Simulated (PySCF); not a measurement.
Run report: C6H9FO, spin–spin coupling calculation

The run: spin–spin coupling calculation of C6H9FO. Method and program: B3LYP/6-31G indirect spin-spin coupling, non-relativistic, gas phase (PySCF 2.14.0).

The geometry comes from this level: GFN2-xTB. Figures and captions count atoms from 1; the log counts them from 0 in places.

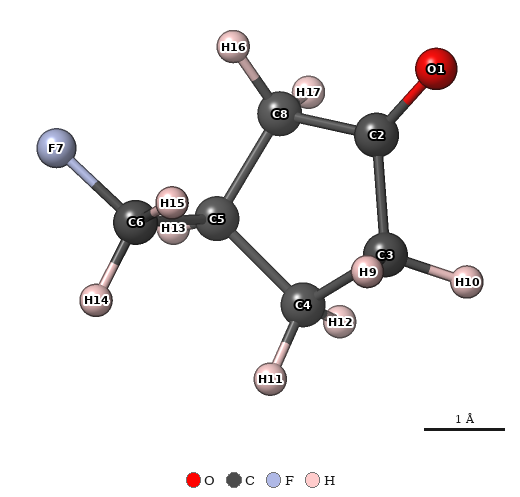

**Figure 1.** The input geometry (ball-and-stick view, seen at a tilt; atoms are numbered from 1 in the order of the input). Bond lengths as drawn: C–C 1.51 to 1.54 Å, C–F 1.37 Å, C–H 1.09 to 1.10 Å and C–O 1.20 Å.

**Input**
```
{"job": {"kind": "j", "xc": "B3LYP", "basis": "6-31G"}, "charge": 0, "multiplicity": 1}
O     -2.194050    -1.090201     1.398102
C     -1.355240    -0.684008     0.641625
C     -1.497716     0.514642    -0.276955
C     -0.271080     0.483061    -1.185426
C      0.806871    -0.239453    -0.365418
C      1.531571     0.729245     0.566494
F      2.533886     0.073877     1.239862
C      0.021635    -1.278390     0.436866
H     -1.519788     1.413655     0.342315
H     -2.441753     0.473054    -0.818798
H      0.046366     1.478558    -1.492797
H     -0.488529    -0.097003    -2.082878
H      1.556808    -0.708763    -1.006569
H      2.009855     1.541058     0.008446
H      0.860856     1.140948     1.327182
H      0.491991    -1.532931     1.386178
H     -0.098680    -2.205317    -0.128138
```

The first line tells a small driver script what to run in PySCF; the rest is the geometry in Å.

Launched with:
```bash
OMP_NUM_THREADS=1 python <driver script> task.json out
```

**Log**
```
coarse grid: 14272 points
cycle   1  E = -408.8615246780  dE =  1.255e+00  |g| = 9.564e-01  |ddm| = 3.854e+00
cycle   2  E = -408.2954669136  dE =  5.661e-01  |g| = 1.941e+00  |ddm| = 3.882e+00
cycle   3  E = -409.0365894509  dE = -7.411e-01  |g| = 2.700e-01  |ddm| = 3.063e+00
cycle   4  E = -409.0526710417  dE = -1.608e-02  |g| = 6.961e-02  |ddm| = 3.581e-01
cycle   5  E = -409.0534775249  dE = -8.065e-04  |g| = 2.376e-02  |ddm| = 7.645e-02
cycle   6  E = -409.0535921117  dE = -1.146e-04  |g| = 5.141e-03  |ddm| = 2.614e-02
cycle   7  E = -409.0535971752  dE = -5.063e-06  |g| = 1.562e-03  |ddm| = 5.620e-03
final grid: 138408 points
cycle   8  E = -409.0021024290  dE = -8.940e-06  |g| = 9.007e-03  |ddm| = 2.641e-02
cycle   9  E = -409.0020645565  dE =  3.787e-05  |g| = 1.639e-02  |ddm| = 2.612e-02
cycle  10  E = -409.0021186851  dE = -5.413e-05  |g| = 2.604e-03  |ddm| = 1.874e-02
cycle  11  E = -409.0021200301  dE = -1.345e-06  |g| = 2.565e-04  |ddm| = 2.576e-03
cycle  12  E = -409.0021200412  dE = -1.109e-08  |g| = 7.992e-05  |ddm| = 3.243e-04
cycle  13  E = -409.0021200425  dE = -1.351e-09  |g| = 1.352e-05  |ddm| = 1.127e-04
cycle  14  E = -409.0021200426  dE = -4.081e-11  |g| = 5.105e-06  |ddm| = 2.582e-05
```

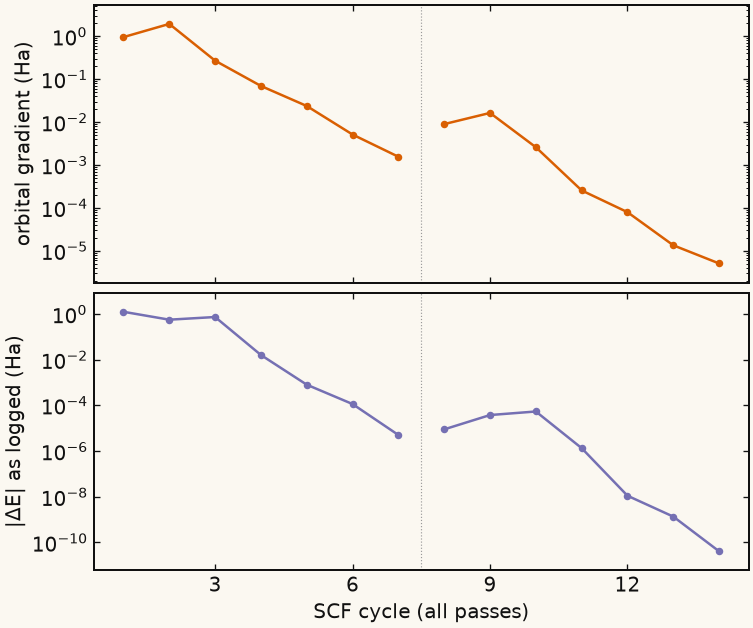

**Figure 2.** Convergence of the self-consistent field: orbital gradient and size of the energy change against the SCF cycle. The dotted line marks the change from a coarse to the final integration grid. The first 7 cycles use a coarse grid, the final grid takes over at cycle 8, and the field converges after 14 cycles in all.

```
converged SCF energy = -409.0021200426

Indirect spin-spin couplings (Hz)
  i      j    bonds     total        FC       PSO       DSO        SD
  0 O    1 C    1     22.836     4.334    18.634    -0.132         -
  0 O    2 C    2     -0.379    -2.289     1.886     0.024         -
  0 O    3 C    3     -0.355    -0.620     0.218     0.047         -
  0 O    4 C    3     -0.504    -0.754     0.208     0.042         -
  0 O    7 C    2     -0.186    -2.142     1.934     0.022         -
  0 O    8 H    3     -2.877    -3.276     0.314     0.085         -
  0 O    9 H    3     -1.647    -2.195     0.493     0.055         -
  0 O   10 H    4      0.286    -0.103     0.173     0.216         -
  0 O   11 H    4      0.419     0.088     0.169     0.162         -
  0 O   12 H    4      0.246    -0.133     0.166     0.214         -
  0 O   15 H    3     -1.487    -2.042     0.522     0.033         -
  0 O   16 H    3     -3.084    -3.466     0.286     0.097         -
  1 C    2 C    1     48.935    50.255    -1.629     0.309         -
  1 C    3 C    2      3.874     3.922    -0.127     0.078         -
  1 C    4 C    2      3.325     3.371    -0.143     0.097         -
  1 C    5 C    3      0.075     0.049    -0.019     0.045         -
  1 C    6 F    4     -0.270    -0.332     0.176    -0.057    -0.056
  1 C    7 C    1     49.820    51.212    -1.710     0.318         -
  1 C    8 H    2     -7.004    -7.059    -0.117     0.171         -
  1 C    9 H    2     -5.856    -5.712    -0.227     0.084         -
  1 C   10 H    3      7.937     8.169     0.062    -0.294         -
  1 C   11 H    3      0.045     0.101    -0.082     0.027         -
  1 C   12 H    3      7.475     7.683     0.069    -0.278         -
  1 C   13 H    4     -0.348    -0.241     0.084    -0.192         -
  1 C   14 H    4      0.185    -0.110    -0.116     0.410         -
  1 C   15 H    2     -5.111    -4.974    -0.252     0.116         -
  1 C   16 H    2     -7.361    -7.442    -0.098     0.179         -
  2 C    3 C    1     48.068    48.007    -0.183     0.245         -
  2 C    4 C    2     -1.922    -1.892    -0.093     0.062         -
  2 C    5 C    3      0.408     0.380    -0.005     0.033         -
  2 C    7 C    2     18.060    18.330    -0.308     0.038         -
  2 C    8 H    1    152.863   150.743     1.022     1.098         -
  2 C    9 H    1    156.291   154.292     0.955     1.043         -
  2 C   10 H    2     -2.996    -3.014     0.093    -0.076         -
  2 C   11 H    2     -4.116    -4.144     0.066    -0.039         -
  2 C   12 H    3      3.820     3.998     0.208    -0.386         -
  2 C   14 H    4      0.330     0.124    -0.097     0.303         -
  2 C   15 H    3      2.398     2.610     0.123    -0.336         -
  2 C   16 H    3     -0.624    -0.488     0.058    -0.194         -
  3 C    4 C    1     41.878    41.736    -0.135     0.276         -
  3 C    5 C    2      1.357     1.350    -0.052     0.059         -
  3 C    6 F    3      8.610     9.569    -1.322    -0.243     0.606
  3 C    7 C    2     -1.487    -1.437    -0.104     0.053         -
  3 C    8 H    2     -3.636    -3.647     0.065    -0.054         -
  3 C    9 H    2     -2.653    -2.646     0.098    -0.105         -
  3 C   10 H    1    151.672   149.711     0.909     1.053         -
  3 C   11 H    1    154.144   152.204     0.883     1.057         -
  3 C   12 H    2     -3.706    -3.783     0.101    -0.024         -
  3 C   13 H    3      1.735     1.642    -0.037     0.131         -
  3 C   14 H    3      0.550     0.477    -0.017     0.091         -
  3 C   15 H    3      7.205     7.404     0.194    -0.393         -
  3 C   16 H    3      0.381     0.381     0.048    -0.048         -
  4 C    5 C    1     49.097    49.605    -0.807     0.299         -
  4 C    6 F    2     23.564    23.013    -0.599     0.117     1.033
  4 C    7 C    1     48.947    49.091    -0.433     0.289         -
  4 C    8 H    3      0.296     0.322     0.011    -0.038         -
  4 C    9 H    3      6.694     6.887     0.158    -0.351         -
  4 C   10 H    2     -3.407    -3.554     0.136     0.011         -
  4 C   11 H    2     -3.338    -3.436     0.042     0.057         -
  4 C   12 H    1    161.290   159.262     0.723     1.305         -
  4 C   13 H    2     -0.435    -0.414    -0.054     0.033         -
  4 C   14 H    2     -1.448    -1.424    -0.087     0.063         -
  4 C   15 H    2     -2.980    -3.089     0.076     0.033         -
  4 C   16 H    2     -3.242    -3.304     0.019     0.043         -
  5 C    6 F    1   -235.112  -281.155    26.601     1.002    18.440
  5 C    7 C    2     -2.401    -2.406    -0.053     0.058         -
  5 C    8 H    4      0.199    -0.015    -0.028     0.241         -
  5 C    9 H    4     -0.547    -0.437     0.166    -0.276         -
  5 C   10 H    3      5.969     5.653     0.040     0.276         -
  5 C   11 H    3      9.891    10.002     0.203    -0.315         -
  5 C   12 H    2     -5.971    -5.993    -0.053     0.075         -
  5 C   13 H    1    164.441   163.293    -0.040     1.188         -
  5 C   14 H    1    162.738   161.585    -0.101     1.254         -
  5 C   15 H    3      5.315     5.186    -0.106     0.235         -
  5 C   16 H    3      7.331     7.500     0.164    -0.333         -
  6 F    7 C    3      0.502     1.079    -0.598     0.097    -0.076
  6 F   10 H    4     -1.601    -1.230     0.390    -0.872     0.110
  6 F   11 H    4      2.959     3.560     0.509    -1.178     0.068
  6 F   12 H    3      9.221     8.096     1.288     0.293    -0.456
  6 F   13 H    2     58.321    53.060     9.418    -0.706    -3.451
  6 F   14 H    2     58.006    52.435     9.480    -0.559    -3.350
  6 F   15 H    4      1.519     0.964    -0.476     1.256    -0.225
  7 C    8 H    3     -0.382    -0.217     0.047    -0.212         -
  7 C    9 H    3      1.612     1.834     0.101    -0.323         -
  7 C   10 H    3      3.827     4.037     0.192    -0.402         -
  7 C   11 H    3      0.581     0.550     0.028     0.003         -
  7 C   12 H    2     -2.254    -2.305     0.041     0.009         -
  7 C   13 H    3      6.657     6.873     0.166    -0.383         -
  7 C   14 H    3      4.162     3.991    -0.030     0.200         -
  7 C   15 H    1    158.895   156.891     0.844     1.161         -
  7 C   16 H    1    153.142   150.980     1.024     1.138         -
  8 H    9 H    2    -24.464   -23.715     0.979    -1.728         -
  8 H   10 H    3     10.048     9.891    -0.235     0.392         -
  8 H   11 H    3     11.277    12.759     0.924    -2.406         -
  8 H   12 H    4     -1.679    -0.707     0.809    -1.781         -
  8 H   13 H    5      0.264     0.168    -0.039     0.135         -
  8 H   14 H    5      1.606     0.260    -0.959     2.305         -
  8 H   15 H    4      0.537     1.130     0.384    -0.977         -
  8 H   16 H    4     -2.595    -1.472     0.807    -1.931         -
  9 H   10 H    3      0.384     1.125     0.417    -1.158         -
  9 H   11 H    3     10.051     9.929    -0.241     0.364         -
  9 H   12 H    4     -0.341     0.513     0.743    -1.596         -
  9 H   13 H    5     -0.485     0.106     0.541    -1.132         -
  9 H   14 H    5     -0.347     0.125     0.453    -0.925         -
  9 H   15 H    4     -2.391    -1.272     0.785    -1.904         -
  9 H   16 H    4      0.420     0.956     0.322    -0.858         -
 10 H   11 H    2    -17.994   -17.022     0.874    -1.846         -
 10 H   12 H    3      0.324     0.799     0.326    -0.801         -
 10 H   13 H    4      0.763    -0.296    -0.783     1.842         -
 10 H   15 H    4      0.736     1.706     0.799    -1.769         -
 10 H   16 H    4     -1.394    -0.428     0.777    -1.743         -
 11 H   12 H    3      8.518     8.250    -0.253     0.522         -
 11 H   13 H    4     -0.879    -0.338     0.463    -1.004         -
 11 H   14 H    4     -1.582    -0.707     0.741    -1.616         -
 11 H   15 H    4     -1.433    -0.471     0.777    -1.739         -
 11 H   16 H    4      0.221    -0.113    -0.309     0.642         -
 12 H   13 H    3      3.644     3.680     0.059    -0.095         -
 12 H   14 H    3     10.610    12.205     0.951    -2.545         -
 12 H   15 H    3      0.259     0.769     0.379    -0.889         -
 12 H   16 H    3      8.384     8.066    -0.268     0.585         -
 13 H   14 H    2    -12.684   -11.724     0.709    -1.669         -
 13 H   15 H    4     -0.949     0.111     0.591    -1.651         -
 13 H   16 H    4      1.028     1.967     0.774    -1.713         -
 14 H   15 H    4      0.284    -0.261    -0.458     1.003         -
 14 H   16 H    4     -1.128    -0.265     0.716    -1.579         -
 15 H   16 H    2    -24.238   -23.628     0.912    -1.522         -
```

**Summary**

```csv
quantity,value
outcome,converged
total energy,−409.002120 hartree
HOMO,−6.68 eV
LUMO,−0.65 eV
dipole moment,3.45 D
hardware,"1 CPU thread, shared host"
wall time,30 s
peak memory,0.57 GiB
```

**Remarks**

Settings chosen away from the usual ones: B3LYP/6-31G.

Hardware: one thread of Arm Neoverse N1. The machine was shared with other jobs.
